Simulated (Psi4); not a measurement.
# Run report: C$_{2}$HF$_{2}$, single-point calculation

C$_{2}$HF$_{2}$, multiplicity 2, computed with CAM-B3LYP/def2-SVP, UKS (Psi4 1.11).

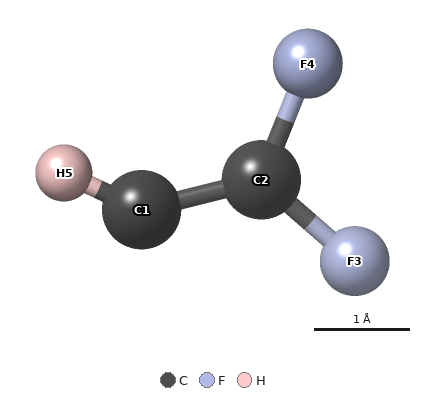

The input geometry (ball-and-stick view, seen on its broad side; atoms are numbered from 1 in the order of the input). Bond lengths as drawn: C–C 1.30 Å, C–F 1.31 to 1.32 Å and C–H 0.91 Å.

## Key numbers

| quantity | value |
| --- | --- |
| outcome | converged |
| total energy | −276.043192 hartree |
| basis functions | 61 |
| ⟨S²⟩ | 0.760 |
| dipole moment | 1.05 D |
| hardware | 1 thread of Intel Xeon @ 2.50GHz (Skylake/Cascade Lake), 160 GiB of memory available, shared host |
| wall time | 9 s |
| peak memory | 0.4 GiB |

## The input (c2hf2.py)
```python
import psi4

psi4.set_memory('1600 MB')
psi4.set_num_threads(1)
psi4.core.set_output_file('c2hf2.out', False)

molecule = psi4.geometry("""
0 2
C     -0.119438     1.016445    -0.097155
C      0.072362    -0.262355     0.042345
F      0.952562    -0.807955     0.850245
F     -0.583838    -1.209455    -0.602555
H     -0.636600     1.604500    -0.563400
symmetry c1
""")

psi4.set_options({
    'reference': 'uks',
})

psi4.set_options({'reference': 'uhf', 'stability_analysis': 'follow', 'max_attempts': 5})
psi4.energy('scf/def2-SVP')
psi4.set_options({'reference': 'uks', 'stability_analysis': 'none', 'guess': 'read', 'guess_mix': False})

energy_value, wavefunction = psi4.energy('cam-b3lyp/def2-SVP', return_wfn=True)
print(f'cam-b3lyp/def2-SVP energy: {energy_value:.10f} Eh')
```

Launch command:
```bash
python c2hf2.py
```

## The program's output
```
=> Loading Basis Set <=

    Name: DEF2-SVP
    Role: ORBITAL
    Keyword: BASIS

         ---------------------------------------------------------
                                   SCF
                              UHF Reference
                        1 Threads,   1525 MiB Core
         ---------------------------------------------------------

  ==> Geometry <==

    Molecular point group: c1
    Full point group: C1

    Geometry (in Angstrom), charge = 0, multiplicity = 2:

       Center              X                  Y                   Z               Mass
    ------------   -----------------  -----------------  -----------------  -----------------
         C           -0.211473675272     1.455483093934    -0.152391984666    12.000000000000
         C           -0.019673675272     0.176683093934    -0.012891984666    12.000000000000
         F            0.860526324728    -0.368916906066     0.795008015334    18.998403162730
         F           -0.675873675272    -0.770416906066    -0.657791984666    18.998403162730
         H           -0.728635675272     2.043538093934    -0.618636984666     1.007825032230

  Running in c1 symmetry.

  Rotational constants: A =      0.38959  B =      0.37201  C =      0.19030 [cm^-1]
  Rotational constants: A =  11679.69685  B =  11152.69311  C =   5705.05649 [MHz]
  Nuclear repulsion =  110.731306729368441

  Charge       = 0
  Multiplicity = 2
  Electrons    = 31
  Nalpha       = 16
  Nbeta        = 15

  ==> Algorithm <==

  SCF Algorithm Type is DF.
  DIIS enabled.
  MOM disabled.
  Fractional occupation disabled.
  Guess Type is SAD.
  Energy threshold   = 1.00e-06
  Density threshold  = 1.00e-06
  Integral threshold = 1.00e-12

  ==> Primary Basis <==

  Basis Set: DEF2-SVP
    Blend: DEF2-SVP
    Number of shells: 27
    Number of basis functions: 61
    Number of Cartesian functions: 65
    Spherical Harmonics?: true
    Max angular momentum: 2

   => Loading Basis Set <=

    Name: (DEF2-SVP AUX)
    Role: JKFIT
    Keyword: DF_BASIS_SCF

  ==> Integral Setup <==

  DFHelper Memory: AOs need 0.010 GiB; user supplied 1.118 GiB.
  SCF_SUBTYPE=INCORE selected. In-core MEM_DF algorithm will be used.
  Using in-core AOs.

  ==> MemDFJK: Density-Fitted J/K Matrices <==

    J tasked:                   Yes
    K tasked:                   Yes
    wK tasked:                   No
    Memory [MiB]:              1144
    Algorithm:                 Core
    Schwarz Cutoff:           1E-12
    Mask sparsity (%):       0.1612
    Fitting Condition:        1E-10

   => Auxiliary Basis Set <=

  Basis Set: (DEF2-SVP AUX)
    Blend: DEF2-UNIVERSAL-JKFIT
    Number of shells: 106
    Number of basis functions: 322
    Number of Cartesian functions: 384
    Spherical Harmonics?: true
    Max angular momentum: 4

  Minimum eigenvalue in the overlap matrix is 2.6663449391E-03.
  Reciprocal condition number of the overlap matrix is 6.2456733947E-04.
    Using symmetric orthogonalization.

  ==> Pre-Iterations <==

  SCF Guess: Superposition of Atomic Densities via on-the-fly atomic UHF (no occupation information).

   -------------------------
    Irrep   Nso     Nmo
   -------------------------
     A         61      61
   -------------------------
    Total      61      61
   -------------------------

  ==> Iterations <==

                           Total Energy        Delta E     RMS |[F,P]|

   @DF-UHF iter SAD:  -274.20227361444080   -2.74202e+02   0.00000e+00
   @DF-UHF iter   1:  -274.75660108066756   -5.54327e-01   6.54857e-03 ADIIS/DIIS
   @DF-UHF iter   2:  -274.81878763779650   -6.21866e-02   3.35436e-03 ADIIS/DIIS
   @DF-UHF iter   3:  -274.83645183203521   -1.76642e-02   7.03234e-04 ADIIS/DIIS
   @DF-UHF iter   4:  -274.83879778196467   -2.34595e-03   2.89644e-04 ADIIS/DIIS
   @DF-UHF iter   5:  -274.83948542540628   -6.87643e-04   2.17508e-04 ADIIS/DIIS
   @DF-UHF iter   6:  -274.83999672078528   -5.11295e-04   1.88488e-04 ADIIS/DIIS
   @DF-UHF iter   7:  -274.84069831420112   -7.01593e-04   1.65463e-04 ADIIS/DIIS
   @DF-UHF iter   8:  -274.84213013968593   -1.43183e-03   8.36344e-05 DIIS
   @DF-UHF iter   9:  -274.84238854797093   -2.58408e-04   2.41371e-05 DIIS
   @DF-UHF iter  10:  -274.84237892273097    9.62524e-06   2.03588e-05 DIIS
   @DF-UHF iter  11:  -274.84239113925855   -1.22165e-05   5.43646e-06 DIIS
   @DF-UHF iter  12:  -274.84239142392369   -2.84665e-07   1.65717e-06 DIIS
   @DF-UHF iter  13:  -274.84239144024690   -1.63232e-08   4.59450e-07 DIIS
  Energy and wave function converged.

    Wavefunction stable under totally symmetric rotations.
    Lowest totally symmetric eigenvalue: 0.084456
    Lowest UHF->UHF stability eigenvalues:
       A 0.084456

    Stability analysis over.

  ==> Post-Iterations <==

   @Spin Contamination Metric:   1.613396707E-01
   @S^2 Expected:                7.500000000E-01
   @S^2 Observed:                9.113396707E-01
   @S   Expected:                5.000000000E-01
   @S   Observed:                5.000000000E-01

    Orbital Energies [Eh]
    ---------------------

    Alpha Occupied:

       1A    -26.339076     2A    -26.337878     3A    -11.424616
       4A    -11.277716     5A     -1.683663     6A     -1.616007
       7A     -1.093424     8A     -0.893148     9A     -0.815258
      10A     -0.793212    11A     -0.755206    12A     -0.683964
      13A     -0.683094    14A     -0.666971    15A     -0.481861
      16A     -0.437043

    Alpha Virtual:

      17A      0.191281    18A      0.219861    19A      0.326325
      20A      0.383682    21A      0.451144    22A      0.598534
      23A      0.639464    24A      0.648252    25A      0.695692
      26A      0.752980    27A      0.755837    28A      0.857339
      29A      0.960614    30A      1.104400    31A      1.388528
      32A      1.432325    33A      1.434111    34A      1.457940
      35A      1.643557    36A      1.653917    37A      1.662555
      38A      1.750996    39A      1.751361    40A      1.931795
      41A      1.933803    42A      2.058271    43A      2.112092
      44A      2.186231    45A      2.273325    46A      2.289149
      47A      2.546484    48A      2.792236    49A      2.792544
      50A      3.017764    51A      3.402426    52A      3.411691
      53A      3.422290    54A      3.443319    55A      3.503183
      56A      3.714831    57A      3.747222    58A      3.934121
      59A      4.099094    60A      4.198702    61A      4.426575

    Beta Occupied:

       1A    -26.338693     2A    -26.338045     3A    -11.438702
       4A    -11.240826     5A     -1.685346     6A     -1.614298
       7A     -1.040887     8A     -0.873693     9A     -0.801843
      10A     -0.782234    11A     -0.766385    12A     -0.701405
      13A     -0.668558    14A     -0.663978    15A     -0.403201

    Beta Virtual:

      16A      0.080014    17A      0.187283    18A      0.229664
      19A      0.315648    20A      0.409672    21A      0.478991
      22A      0.637125    23A      0.638152    24A      0.691975
      25A      0.713588    26A      0.784598    27A      0.785810
      28A      0.890075    29A      0.988477    30A      1.135817
      31A      1.388228    32A      1.424803    33A      1.443232
      34A      1.459756    35A      1.660402    36A      1.660948
      37A      1.669562    38A      1.788626    39A      1.805012
      40A      1.925110    41A      1.951591    42A      2.088892
      43A      2.120019    44A      2.190159    45A      2.286820
      46A      2.330096    47A      2.563310    48A      2.813741
      49A      2.817845    50A      3.048786    51A      3.399732
      52A      3.409706    53A      3.419692    54A      3.440770
      55A      3.510384    56A      3.710036    57A      3.742564
      58A      3.944896    59A      4.103474    60A      4.200083
      61A      4.432874

    Final Occupation by Irrep:
              A
    DOCC [    15 ]
    SOCC [     1 ]
    NA   [    16 ]
    NB   [    15 ]

  @DF-UHF Final Energy:  -274.84239144024690

   => Energetics <=

    Nuclear Repulsion Energy =            110.7313067293684412
    One-Electron Energy =                -599.8072426427746677
    Two-Electron Energy =                 214.2335444731593270
    Total Energy =                       -274.8423914402468995

  UHF NO Occupations:
  HONO-2 :   14  A 1.9967895
  HONO-1 :   15  A 1.9210414
  HONO-0 :   16  A 1.0000000
  LUNO+0 :   17  A 0.0789586
  LUNO+1 :   18  A 0.0032105
  LUNO+2 :   19  A 0.0009135
  LUNO+3 :   20  A 0.0004272

Computation Completed

Properties will be evaluated at   0.000000,   0.000000,   0.000000 [a0]

Properties computed using the SCF density matrix

 Multipole Moments:

 ------------------------------------------------------------------------------------
     Multipole            Electronic (a.u.)      Nuclear  (a.u.)        Total (a.u.)
 ------------------------------------------------------------------------------------

 L = 1.  Multiply by 2.5417464519 to convert [e a0] to [Debye]
 Dipole X            :          0.6415497           -0.8572666           -0.2157169
 Dipole Y            :         -2.4590637            2.9905500            0.5314863
 Dipole Z            :          0.5239171           -0.7093966           -0.1854795
 Magnitude           :                                                    0.6028384

 ------------------------------------------------------------------------------------

	total time  =          1 seconds =       0.02 minutes

   => Loading Basis Set <=

    Name: DEF2-SVP
    Role: ORBITAL
    Keyword: BASIS

         ---------------------------------------------------------
                                   SCF
                              UKS Reference
                        1 Threads,   1525 MiB Core
         ---------------------------------------------------------

  ==> Geometry <==

    Molecular point group: c1
    Full point group: C1

    Geometry (in Angstrom), charge = 0, multiplicity = 2:

       Center              X                  Y                   Z               Mass
    ------------   -----------------  -----------------  -----------------  -----------------
         C           -0.211473675272     1.455483093934    -0.152391984666    12.000000000000
         C           -0.019673675272     0.176683093934    -0.012891984666    12.000000000000
         F            0.860526324728    -0.368916906066     0.795008015334    18.998403162730
         F           -0.675873675272    -0.770416906066    -0.657791984666    18.998403162730
         H           -0.728635675272     2.043538093934    -0.618636984666     1.007825032230

  Running in c1 symmetry.

  Rotational constants: A =      0.38959  B =      0.37201  C =      0.19030 [cm^-1]
  Rotational constants: A =  11679.69685  B =  11152.69311  C =   5705.05649 [MHz]
  Nuclear repulsion =  110.731306729368441

  Charge       = 0
  Multiplicity = 2
  Electrons    = 31
  Nalpha       = 16
  Nbeta        = 15

  ==> Algorithm <==

  SCF Algorithm Type is DF.
  DIIS enabled.
  MOM disabled.
  Fractional occupation disabled.
  Guess Type is READ.
  Energy threshold   = 1.00e-06
  Density threshold  = 1.00e-06
  Integral threshold = 1.00e-12

  ==> Primary Basis <==

  Basis Set: DEF2-SVP
    Blend: DEF2-SVP
    Number of shells: 27
    Number of basis functions: 61
    Number of Cartesian functions: 65
    Spherical Harmonics?: true
    Max angular momentum: 2

  ==> DFT Potential <==

   => LibXC <=

    Version 7.1.2

   => Composite Functional: CAM-B3LYP <=

    CAM-B3LYP Hyb-GGA Exchange-Correlation Functional

    Deriv               =              1
    GGA                 =           TRUE
    Meta                =          FALSE

    Exchange Hybrid     =           TRUE
    MP2 Hybrid          =          FALSE

   => Exchange Functionals <=

    0.3500         Becke 88 [omega = 0.3300]
    0.4600   Short-range recipe for B88 functional - erf [omega = 0.3300]

   => Exact (HF) Exchange <=

    0.4600            HF,LR [omega = 0.3300]
    0.1900               HF

   => Correlation Functionals <=

    0.1900   Vosko, Wilk & Nusair (VWN5)
    0.8100   Lee, Yang & Parr

   => LibXC Density Thresholds  <==

    XC_HYB_GGA_XC_CAM_B3LYP:  1.00E-14

   => Molecular Quadrature <=

    Radial Scheme          =       TREUTLER
    Pruning Scheme         =           NONE
    Nuclear Scheme         =       TREUTLER

    Blocking Scheme        =         OCTREE
    BS radius alpha        =              1
    Pruning alpha          =              1
    Radial Points          =             75
    Spherical Points       =            302
    Total Points           =         108320
    Total Blocks           =            867
    Max Points             =            256
    Max Functions          =             60
    Weights Tolerance      =       1.00E-15

   => Loading Basis Set <=

    Name: (DEF2-SVP AUX)
    Role: JKFIT
    Keyword: DF_BASIS_SCF

   => Loading Basis Set <=

    Name: DEF2-SVP
    Role: ORBITAL
    Keyword: BASIS

  Reading orbitals from file scr/c2hf2.default.2205362.180.npy, no projection.

  ==> Integral Setup <==

  DFHelper Memory: AOs need 0.028 GiB; user supplied 0.954 GiB.
  SCF_SUBTYPE=INCORE selected. In-core MEM_DF algorithm will be used.
  Using in-core AOs.

  ==> MemDFJK: Density-Fitted J/K Matrices <==

    J tasked:                   Yes
    K tasked:                   Yes
    wK tasked:                  Yes
    Omega:                3.300E-01
    Memory [MiB]:               976
    Algorithm:                 Core
    Schwarz Cutoff:           1E-12
    Mask sparsity (%):       0.1612
    Fitting Condition:        1E-10

   => Auxiliary Basis Set <=

  Basis Set: (DEF2-SVP AUX)
    Blend: DEF2-UNIVERSAL-JKFIT
    Number of shells: 106
    Number of basis functions: 322
    Number of Cartesian functions: 384
    Spherical Harmonics?: true
    Max angular momentum: 4

  Cached 100.0% of DFT collocation blocks in 0.164 [GiB].

  Minimum eigenvalue in the overlap matrix is 2.6663449391E-03.
  Reciprocal condition number of the overlap matrix is 6.2456733947E-04.
    Using symmetric orthogonalization.

  ==> Pre-Iterations <==

  SCF Guess: Orbitals guess was supplied from a previous computation.

   -------------------------------------------------------
    Irrep   Nso     Nmo     Nalpha   Nbeta   Ndocc  Nsocc
   -------------------------------------------------------
     A         61      61      16      15      15       1
   -------------------------------------------------------
    Total      61      61      16      15      15       1
   -------------------------------------------------------

  ==> Iterations <==

                           Total Energy        Delta E     RMS |[F,P]|

   @DF-UKS iter   0:  -276.01886825761369   -2.76019e+02   3.60582e-03
   @DF-UKS iter   1:  -276.03806235674296   -1.91941e-02   1.12488e-03 ADIIS/DIIS
   @DF-UKS iter   2:  -276.04008332075915   -2.02096e-03   1.04480e-03 ADIIS/DIIS
   @DF-UKS iter   3:  -276.04190804623903   -1.82473e-03   2.80059e-04 ADIIS/DIIS
   @DF-UKS iter   4:  -276.04252986830272   -6.21822e-04   1.71029e-04 ADIIS/DIIS
   @DF-UKS iter   5:  -276.04307423158207   -5.44363e-04   7.63365e-05 DIIS
   @DF-UKS iter   6:  -276.04317834743381   -1.04116e-04   5.01201e-05 DIIS
   @DF-UKS iter   7:  -276.04319160414678   -1.32567e-05   6.36810e-06 DIIS
   @DF-UKS iter   8:  -276.04319217359438   -5.69448e-07   2.00241e-06 DIIS
   @DF-UKS iter   9:  -276.04319218616899   -1.25746e-08   1.53455e-06 DIIS
   @DF-UKS iter  10:  -276.04319218959643   -3.42743e-09   2.06168e-07 DIIS
  Energy and wave function converged.

  ==> Post-Iterations <==

   Electrons on quadrature grid:
      Nalpha   =   15.9999973980 ; deviation = -2.602e-06
      Nbeta    =   14.9999960661 ; deviation = -3.934e-06
      Ntotal   =   30.9999934641 ; deviation = -6.536e-06

   @Spin Contamination Metric:   1.024334401E-02
   @S^2 Expected:                7.500000000E-01
   @S^2 Observed:                7.602433440E-01
   @S   Expected:                5.000000000E-01
   @S   Observed:                5.000000000E-01

    Orbital Energies [Eh]
    ---------------------

    Alpha Occupied:

       1A    -24.808083     2A    -24.806225     3A    -10.443307
       4A    -10.293438     5A     -1.364840     6A     -1.298558
       7A     -0.878367     8A     -0.724484     9A     -0.665217
      10A     -0.640918    11A     -0.608674    12A     -0.532132
      13A     -0.524565    14A     -0.507590    15A     -0.362177
      16A     -0.349847

    Alpha Virtual:

      17A      0.067618    18A      0.155379    19A      0.199769
      20A      0.260279    21A      0.344955    22A      0.462178
      23A      0.493147    24A      0.501979    25A      0.553427
      26A      0.582548    27A      0.599569    28A      0.729150
      29A      0.787581    30A      0.907549    31A      1.159510
      32A      1.190620    33A      1.210845    34A      1.246677
      35A      1.408759    36A      1.423563    37A      1.430735
      38A      1.553861    39A      1.562406    40A      1.698583
      41A      1.716172    42A      1.825009    43A      1.888565
      44A      1.936804    45A      2.029402    46A      2.068985
      47A      2.300886    48A      2.513240    49A      2.548491
      50A      2.735436    51A      3.095413    52A      3.103699
      53A      3.113790    54A      3.133734    55A      3.185965
      56A      3.389560    57A      3.420434    58A      3.599311
      59A      3.759308    60A      3.847183    61A      4.075643

    Beta Occupied:

       1A    -24.806546     2A    -24.805727     3A    -10.444984
       4A    -10.276804     5A     -1.362992     6A     -1.295962
       7A     -0.851498     8A     -0.715561     9A     -0.657212
      10A     -0.627799    11A     -0.611015    12A     -0.525923
      13A     -0.522642    14A     -0.504179    15A     -0.335617

    Beta Virtual:

      16A     -0.067975    17A      0.075403    18A      0.160413
      19A      0.200697    20A      0.277984    21A      0.357751
      22A      0.467607    23A      0.505095    24A      0.535091
      25A      0.559142    26A      0.603743    27A      0.609159
      28A      0.742360    29A      0.800750    30A      0.927144
      31A      1.160326    32A      1.190520    33A      1.215888
      34A      1.249467    35A      1.411445    36A      1.428360
      37A      1.440077    38A      1.583400    39A      1.600765
      40A      1.709931    41A      1.720088    42A      1.851111
      43A      1.894287    44A      1.940373    45A      2.037038
      46A      2.098298    47A      2.321231    48A      2.534973
      49A      2.564243    50A      2.764822    51A      3.095824
      52A      3.105034    53A      3.114410    54A      3.134693
      55A      3.192197    56A      3.389802    57A      3.421311
      58A      3.609754    59A      3.765184    60A      3.849819
      61A      4.084110

    Final Occupation by Irrep:
              A
    DOCC [    15 ]
    SOCC [     1 ]
    NA   [    16 ]
    NB   [    15 ]

  @DF-UKS Final Energy:  -276.04319218959643

   => Energetics <=

    Nuclear Repulsion Energy =            110.7313067293684412
    One-Electron Energy =                -600.1156361699656827
    Two-Electron Energy =                 237.0524117779733331
    DFT Exchange-Correlation Energy =     -23.7112745269724954
    Empirical Dispersion Energy =           0.0000000000000000
    VV10 Nonlocal Energy =                  0.0000000000000000
    Total Energy =                       -276.0431921895964251

  UHF NO Occupations:
  HONO-2 :   14  A 1.9993424
  HONO-1 :   15  A 1.9957771
  HONO-0 :   16  A 1.0000000
  LUNO+0 :   17  A 0.0042229
  LUNO+1 :   18  A 0.0006576
  LUNO+2 :   19  A 0.0001344
  LUNO+3 :   20  A 0.0000949

Computation Completed

Properties will be evaluated at   0.000000,   0.000000,   0.000000 [a0]

Properties computed using the SCF density matrix

 Multipole Moments:

 ------------------------------------------------------------------------------------
     Multipole            Electronic (a.u.)      Nuclear  (a.u.)        Total (a.u.)
 ------------------------------------------------------------------------------------

 L = 1.  Multiply by 2.5417464519 to convert [e a0] to [Debye]
 Dipole X            :          0.6683501           -0.8572666           -0.1889165
 Dipole Y            :         -2.6617131            2.9905500            0.3288369
 Dipole Z            :          0.5426587           -0.7093966           -0.1667380
 Magnitude           :                                                    0.4142761

 ------------------------------------------------------------------------------------

	total time  =          5 seconds =       0.08 minutes
```

## Standard output
```
cam-b3lyp/def2-SVP energy: -276.0431921896 Eh
```
